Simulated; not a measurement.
CH$_{5}$AlBF

The calculation's input:

```
crystal:
  periodic: [false, false, false]
  atoms:
    - { symbol: F, position_ang: [-0.8564, 1.6779, -0.6542] }
    - { symbol: C, position_ang: [0.3795, 1.2723, -0.4434] }
    - { symbol: B, position_ang: [0.3843, -0.3087, -0.5232] }
    - { symbol: Al, position_ang: [-0.5909, -1.4313, 0.8379] }
    - { symbol: H, position_ang: [-0.36965, 0.23974, -1.23008] }
    - { symbol: H, position_ang: [0.7239, 1.6285, 0.5567] }
    - { symbol: H, position_ang: [1.1122, -0.8518, -1.3138] }
    - { symbol: H, position_ang: [-0.5689, -3.0193, 0.7677] }
    - { symbol: H, position_ang: [-1.5537, -0.7003, 1.9917] }
basis:
  gaussian: { orbitals: cc-pVDZ }
hamiltonian:
  xc: cam_b3lyp
relax:
  f_tol: 0.02
  max_steps: 50
output:
  orbitals: {}
```

Command:

```sh
dft run input.yaml --threads 2 --pin off --max-ram 3072MiB --backend cpu --events-out ev --progress --plain --runs-dir out
```

The fields are those of the run's last geometry, not of the input's.

Theory: RKS CAM-B3LYP/cc-pVDZ.

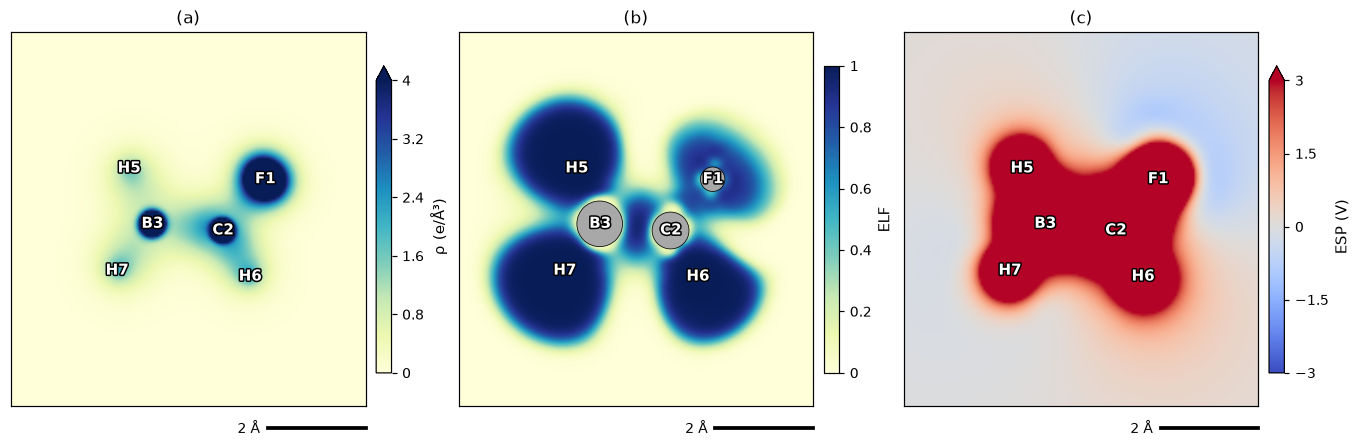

Figure 1. (a) total electron density; (b) electron localisation function; (c) molecular electrostatic potential on the plane of atoms B3, C2 and H6. Grey discs cover the atomic cores in the ELF map.

**Read the bonding off the picture.**

The section cuts through F, C, B and H sites.
C–F (1.37 Å): the density is about 2.1 e/Å³ at the midpoint, with its minimum of 1.6 e/Å³ about 0.5 Å from C; the ELF peaks at about 0.85 between the atoms; a polar covalent bond.
C–B (1.46 Å): ρ at the midpoint is about 1.6 e/Å³; the ELF peaks at about 0.95 between the atoms: a covalent bond.
C–H (1.10 Å): ρ at the midpoint is about 2 e/Å³; the ELF climbs to about 1 towards the hydrogen, as it does in any bond to H; a covalent bond by its length.
B–H (1.20 Å): the density is about 1.2 e/Å³ at the midpoint; the ELF climbs to about 1 towards the hydrogen (a covalent bond by its length).
The ELF also peaks beside F1, away from the bonds: lone-pair regions.
In this plane, outside the dense part of the molecule, the potential is most negative (−0.9 V) near F1.

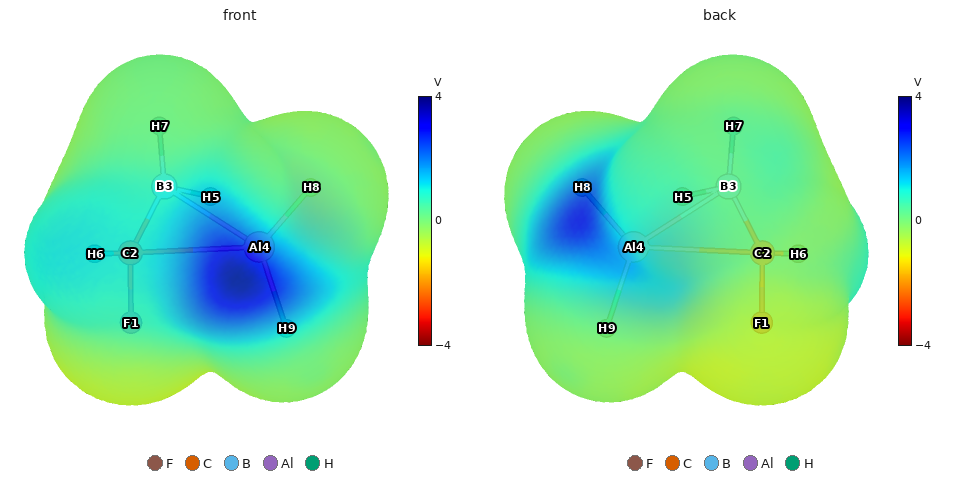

Figure 2. The electrostatic potential painted on the density surface at 0.002 e/bohr³, seen from the front and from behind; the colour scale runs from red (negative) to blue (positive).

**Describe the electrostatic potential map.**

The most negative region (about −0.8 V) lies over F1, the most positive (about +3.6 V) over Al4.

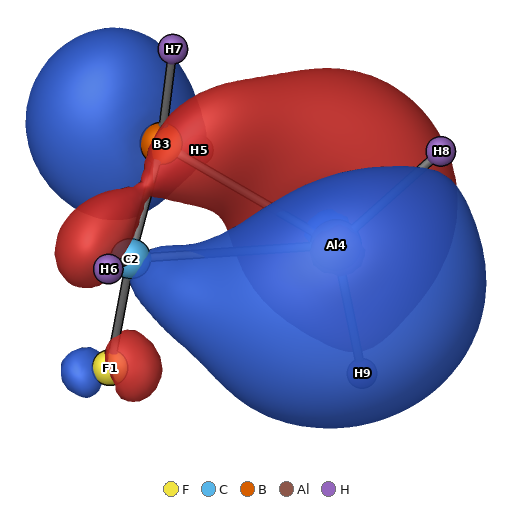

Figure 3. The LUMO at ±0.1 Å⁻³ᐟ² (red and blue are the two phases), seen at a tilt.

**What is the character of this orbital?**

It lies mainly on Al4 (about 55 %), B3 (about 20 %) and C2 (about 5 %). Its energy is −0.93 eV.

Time and hardware: the CAM-B3LYP/cc-pVDZ relaxation behind this (9 atoms in its input) took 36 s (wall time) on 2 threads of Intel Xeon 6975P-C (Granite Rapids), with a peak memory of 0.21 GiB. The host was shared, so the time is rough. The program was a development build.
